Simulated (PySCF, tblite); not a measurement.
# C₄H₄F₃NO: a rotation path, then NMR shifts on frames, part 2 of 2

tblite 0.8.0 and PySCF 2.14.0. Atoms count from 0. The steps go on from the part before.

## 5. Shielding tensors: image 4, PBE0/pcSseg-1

The job: settings as JSON, then the geometry in Å.

```
{"job": {"kind": "nmr", "xc": "PBE0", "basis": "pcSseg-1", "pop": false}, "charge": 0, "multiplicity": 1}
C     -0.925600     1.535400     0.193200
C     -0.295300     0.374400     0.035800
C      1.157100     0.307800     0.444600
N      1.821800    -0.847600     0.258800
O      1.687500     1.287200     0.919400
C     -1.106100    -0.756500    -0.546400
F     -1.590500    -0.434100    -1.758300
F     -0.465300    -1.925100    -0.715100
F     -2.172200    -1.039500     0.221700
H     -1.957800     1.675600    -0.078400
H     -0.377600     2.364100     0.611000
H      1.426900    -1.683200    -0.130300
H      2.792700    -0.857900     0.526400
```

With the program's defaults for keys left out, this is: GIAO PBE0/pcSseg-1 NMR shielding, non-relativistic, gas phase.

Standard output:

```text
coarse grid: 12232 points
cycle   1  E = -583.3441812884  dE =  1.692e+00  |g| = 1.206e+00  |ddm| = 3.360e+00
cycle   2  E = -582.5361261219  dE =  8.081e-01  |g| = 2.402e+00  |ddm| = 3.674e+00
cycle   3  E = -583.5817632363  dE = -1.046e+00  |g| = 3.713e-01  |ddm| = 3.083e+00
cycle   4  E = -583.6063384602  dE = -2.458e-02  |g| = 1.183e-01  |ddm| = 3.527e-01
cycle   5  E = -583.6085883454  dE = -2.250e-03  |g| = 2.737e-02  |ddm| = 8.799e-02
cycle   6  E = -583.6087549814  dE = -1.666e-04  |g| = 7.758e-03  |ddm| = 2.744e-02
cycle   7  E = -583.6087663514  dE = -1.137e-05  |g| = 2.771e-03  |ddm| = 7.529e-03
cycle   8  E = -583.6087679952  dE = -1.644e-06  |g| = 8.266e-04  |ddm| = 2.467e-03
final grid: 123336 points
cycle   9  E = -583.6893717288  dE = -3.360e-05  |g| = 1.264e-02  |ddm| = 2.912e-02
cycle  10  E = -583.6892923319  dE =  7.940e-05  |g| = 2.429e-02  |ddm| = 2.900e-02
cycle  11  E = -583.6894012049  dE = -1.089e-04  |g| = 2.292e-03  |ddm| = 2.097e-02
cycle  12  E = -583.6894022523  dE = -1.047e-06  |g| = 3.825e-04  |ddm| = 2.028e-03
cycle  13  E = -583.6894022730  dE = -2.074e-08  |g| = 1.953e-04  |ddm| = 4.474e-04
cycle  14  E = -583.6894022816  dE = -8.563e-09  |g| = 6.310e-05  |ddm| = 2.033e-04
cycle  15  E = -583.6894022823  dE = -7.415e-10  |g| = 1.495e-05  |ddm| = 4.725e-05
converged SCF energy = -583.6894022823

GIAO shielding tensors (ppm)
atom      isotropic    diamagn.    paramagn.     s11        s22        s33       span
  0 C       37.201     250.699    -213.499    -89.095     24.290    176.408    265.503
  1 C       46.091     265.064    -218.973    -67.841     72.482    133.631    201.472
  2 C       26.684     240.963    -214.278    -67.846     52.433     95.466    163.311
  3 N      153.467     323.539    -170.073     67.411    163.288    229.701    162.291
  4 O      -50.914     400.419    -451.333   -307.132   -170.887    325.278    632.410
  5 C       53.739     237.945    -184.206     48.375     50.098     62.743     14.368
  6 F      227.829     473.194    -245.365    147.705    206.873    328.908    181.203
  7 F      270.179     474.970    -204.791    201.116    263.921    345.498    144.382
  8 F      227.585     473.073    -245.488    147.094    207.434    328.228    181.134
  9 H       24.822      29.142      -4.320     19.944     24.470     30.052     10.109
 10 H       23.974      30.175      -6.201     21.081     22.700     28.142      7.061
 11 H       25.520      33.512      -7.991     18.233     27.387     30.941     12.708
 12 H       26.764      29.690      -2.926     22.172     23.232     34.889     12.716
```

Wall time 18 s (1 thread of Arm Neoverse V1, shared host); peak memory 0.91 GiB.

Key values: δ C2 160.2, C0 149.7, C1 140.8, C5 133.2, H10 7.74, H9 6.90 ppm.

## 6. NMR shieldings: image 6, PBE0/pcSseg-1

The job: settings as JSON, then the geometry in Å.

```
{"job": {"kind": "nmr", "xc": "PBE0", "basis": "pcSseg-1", "pop": false}, "charge": 0, "multiplicity": 1}
C     -0.967300     1.528400     0.310900
C     -0.324300     0.384400     0.100200
C      1.150800     0.322400     0.412900
N      1.809800    -0.806400     0.087700
O      1.702600     1.272400     0.920300
C     -1.079900    -0.768900    -0.504900
F     -1.030800    -0.737900    -1.851000
F     -0.632500    -1.988600    -0.152500
F     -2.376800    -0.753100    -0.173400
H     -2.014200     1.658400     0.097100
H     -0.416300     2.360600     0.717700
H      1.387300    -1.625500    -0.308800
H      2.787400    -0.845700     0.326100
```

With the program's defaults for keys left out, this is: GIAO PBE0/pcSseg-1 NMR shielding, non-relativistic, gas phase.

Standard output:

```text
coarse grid: 12232 points
cycle   1  E = -583.3483618953  dE =  1.691e+00  |g| = 1.205e+00  |ddm| = 3.365e+00
cycle   2  E = -582.5535808256  dE =  7.948e-01  |g| = 2.388e+00  |ddm| = 3.603e+00
cycle   3  E = -583.5857850765  dE = -1.032e+00  |g| = 3.693e-01  |ddm| = 3.006e+00
cycle   4  E = -583.6101675437  dE = -2.438e-02  |g| = 1.161e-01  |ddm| = 3.460e-01
cycle   5  E = -583.6123283041  dE = -2.161e-03  |g| = 2.717e-02  |ddm| = 8.609e-02
cycle   6  E = -583.6124913394  dE = -1.630e-04  |g| = 7.722e-03  |ddm| = 2.691e-02
cycle   7  E = -583.6125025660  dE = -1.123e-05  |g| = 2.742e-03  |ddm| = 7.387e-03
cycle   8  E = -583.6125041805  dE = -1.614e-06  |g| = 8.144e-04  |ddm| = 2.449e-03
final grid: 123336 points
cycle   9  E = -583.6917248339  dE = -3.208e-05  |g| = 1.227e-02  |ddm| = 2.936e-02
cycle  10  E = -583.6916482925  dE =  7.654e-05  |g| = 2.374e-02  |ddm| = 2.823e-02
cycle  11  E = -583.6917528167  dE = -1.045e-04  |g| = 2.139e-03  |ddm| = 2.036e-02
cycle  12  E = -583.6917537443  dE = -9.276e-07  |g| = 3.956e-04  |ddm| = 1.883e-03
cycle  13  E = -583.6917537677  dE = -2.347e-08  |g| = 1.851e-04  |ddm| = 4.508e-04
cycle  14  E = -583.6917537752  dE = -7.472e-09  |g| = 6.384e-05  |ddm| = 1.961e-04
cycle  15  E = -583.6917537760  dE = -7.503e-10  |g| = 1.376e-05  |ddm| = 4.776e-05
converged SCF energy = -583.6917537760

GIAO shielding tensors (ppm)
atom      isotropic    diamagn.    paramagn.     s11        s22        s33       span
  0 C       40.772     250.575    -209.802    -82.105     27.225    177.196    259.301
  1 C       47.200     265.165    -217.966    -64.114     73.400    132.314    196.428
  2 C       26.611     241.079    -214.468    -68.321     51.638     96.515    164.836
  3 N      152.929     323.720    -170.791     66.563    162.500    229.724    163.161
  4 O      -52.293     400.285    -452.578   -312.500   -175.454    331.076    643.576
  5 C       54.130     238.363    -184.234     48.849     50.473     63.067     14.218
  6 F      232.531     474.232    -241.700    143.859    225.946    327.789    183.930
  7 F      258.892     475.032    -216.140    181.612    260.301    334.762    153.150
  8 F      249.326     472.391    -223.065    176.911    230.652    340.415    163.505
  9 H       24.888      29.419      -4.531     20.547     24.139     29.979      9.432
 10 H       24.197      30.039      -5.843     21.439     22.898     28.254      6.815
 11 H       25.788      33.401      -7.613     19.007     27.727     30.630     11.624
 12 H       26.752      29.722      -2.969     22.161     23.212     34.884     12.723
```

It took 19 s on 1 thread of Arm Neoverse V1, shared host; peak memory 0.82 GiB.

This run: δ C2 160.3, C0 146.2, C1 139.7, C5 132.8, H10 7.52, H9 6.83 ppm.

## 7. NMR shieldings: image 8, PBE0/pcSseg-1

The job: settings as JSON, then the geometry in Å.

```
{"job": {"kind": "nmr", "xc": "PBE0", "basis": "pcSseg-1", "pop": false}, "charge": 0, "multiplicity": 1}
C     -1.004900     1.516600     0.428600
C     -0.338300     0.413900     0.108400
C      1.148400     0.348800     0.352300
N      1.772200    -0.788500    -0.014300
O      1.732200     1.282700     0.852200
C     -1.044000    -0.769200    -0.492900
F     -0.573500    -1.081000    -1.718200
F     -0.901700    -1.888500     0.245700
F     -2.358700    -0.578100    -0.633800
H     -2.065500     1.624700     0.279400
H     -0.459600     2.341100     0.858000
H      1.324400    -1.582900    -0.433800
H      2.764500    -0.839000     0.150800
```

Method: GIAO PBE0/pcSseg-1 NMR shielding, non-relativistic, gas phase.

Standard output:

```text
coarse grid: 12232 points
cycle   1  E = -583.3496503291  dE =  1.689e+00  |g| = 1.205e+00  |ddm| = 3.386e+00
cycle   2  E = -582.5668819483  dE =  7.828e-01  |g| = 2.376e+00  |ddm| = 3.572e+00
cycle   3  E = -583.5869349358  dE = -1.020e+00  |g| = 3.672e-01  |ddm| = 2.966e+00
cycle   4  E = -583.6111003595  dE = -2.417e-02  |g| = 1.141e-01  |ddm| = 3.424e-01
cycle   5  E = -583.6131808063  dE = -2.080e-03  |g| = 2.696e-02  |ddm| = 8.482e-02
cycle   6  E = -583.6133404801  dE = -1.597e-04  |g| = 7.619e-03  |ddm| = 2.655e-02
cycle   7  E = -583.6133514068  dE = -1.093e-05  |g| = 2.685e-03  |ddm| = 7.210e-03
cycle   8  E = -583.6133529548  dE = -1.548e-06  |g| = 8.041e-04  |ddm| = 2.409e-03
final grid: 123336 points
cycle   9  E = -583.6941592428  dE = -3.750e-05  |g| = 1.221e-02  |ddm| = 3.372e-02
cycle  10  E = -583.6940840479  dE =  7.519e-05  |g| = 2.358e-02  |ddm| = 2.796e-02
cycle  11  E = -583.6941867866  dE = -1.027e-04  |g| = 2.158e-03  |ddm| = 2.022e-02
cycle  12  E = -583.6941877245  dE = -9.378e-07  |g| = 3.960e-04  |ddm| = 1.915e-03
cycle  13  E = -583.6941877471  dE = -2.267e-08  |g| = 1.849e-04  |ddm| = 4.479e-04
cycle  14  E = -583.6941877545  dE = -7.379e-09  |g| = 6.190e-05  |ddm| = 1.947e-04
cycle  15  E = -583.6941877552  dE = -7.119e-10  |g| = 1.435e-05  |ddm| = 4.829e-05
converged SCF energy = -583.6941877552

GIAO shielding tensors (ppm)
atom      isotropic    diamagn.    paramagn.     s11        s22        s33       span
  0 C       44.372     250.300    -205.928    -75.843     30.442    178.517    254.360
  1 C       48.047     265.855    -217.808    -60.852     74.801    130.192    191.043
  2 C       26.685     240.904    -214.220    -68.477     50.990     97.541    166.018
  3 N      152.225     323.644    -171.419     65.495    162.577    228.602    163.107
  4 O      -52.098     400.240    -452.339   -315.326   -178.558    337.589    652.915
  5 C       54.319     239.062    -184.743     49.129     51.299     62.528     13.399
  6 F      244.426     475.055    -230.629    156.085    245.468    331.725    175.640
  7 F      245.024     475.025    -230.001    157.348    246.384    331.339    173.990
  8 F      262.478     472.224    -209.745    186.778    256.094    344.564    157.786
  9 H       24.964      29.610      -4.646     21.095     23.883     29.912      8.817
 10 H       24.354      29.891      -5.537     21.740     22.995     28.326      6.586
 11 H       26.150      33.325      -7.175     20.081     28.124     30.245     10.164
 12 H       26.709      29.750      -3.041     22.191     23.098     34.840     12.649
```

Wall time 19 s (1 thread of Arm Neoverse V1, shared host); peak memory 0.82 GiB.

Key values: δ C2 160.2, C0 142.6, C1 138.9, C5 132.6, H10 7.36, H9 6.75 ppm.

## 8. Side by side: NMR shifts

Shifts (ppm) of some atoms, chosen among heavy atoms and hydrogens apart, with basis size and wall time:

| frame | C0 | C1 | H10 | H11 | F7 | F8 | F6 | functions | time |
| --- | --- | --- | --- | --- | --- | --- | --- | --- | --- |
| image 0 | 142.5 | 138.8 | 7.37 | 5.58 | -73.4 | -73.8 | -91.7 | 173 | 19 s |
| image 2 | 146.4 | 139.5 | 7.55 | 5.96 | -88.3 | -62.0 | -78.5 | 173 | 18 s |
| image 4 | 149.7 | 140.8 | 7.74 | 6.20 | -99.2 | -56.6 | -56.9 | 173 | 18 s |
| image 6 | 146.2 | 139.7 | 7.52 | 5.93 | -87.9 | -78.4 | -61.6 | 173 | 19 s |
| image 8 | 142.6 | 138.9 | 7.36 | 5.57 | -74.1 | -91.5 | -73.5 | 173 | 19 s |

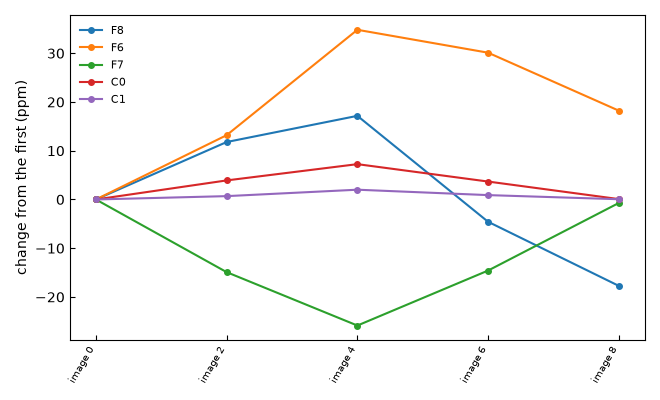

How five of the tabulated atoms move from run to run.

## 9. Outcome

The summary covers parts 1 to 2.

| quantity | value |
| --- | --- |
| barrier | 0.114 eV (2.6 kcal/mol) at image 4 |
| end to end (GFN2-xTB) | 0.000 eV |
| 13C shifts against TMS (PBE0/pcSseg-1, image 0) | 160.3, 142.5, 138.8, 132.6 ppm |
| 1H shifts against TMS (PBE0/pcSseg-1, image 0) | 7.37, 6.75, 5.58, 5.00 ppm |
| 15N shifts against NH3 (PBE0/pcSseg-1, image 0) | 115.5 ppm |
| 17O shifts against H2O (PBE0/pcSseg-1, image 0) | 388.1 ppm |
| 19F shifts against CFCl3 (PBE0/pcSseg-1, image 0) | -73.4, -73.8, -91.7 ppm |
| range of the shift of F8 | -91.5 to -56.6 ppm |

What this shows: Along the band the dihedral turns by 120°, and the top (dihedral 121°) lies 2.6 kcal/mol above the start (GFN2-xTB, rough), so at room temperature this motion is fast. The top was not checked by a frequency run. Shifts at one fixed geometry are not the observed spectrum, which averages over the motion. In the first frame run (image 0): The largest span, 653 ppm, is at O4, where the paramagnetic term is -452 ppm. Across the 5 runs the shift of F8 moves most, between -91.5 (image 8) and -56.6 ppm (image 4).
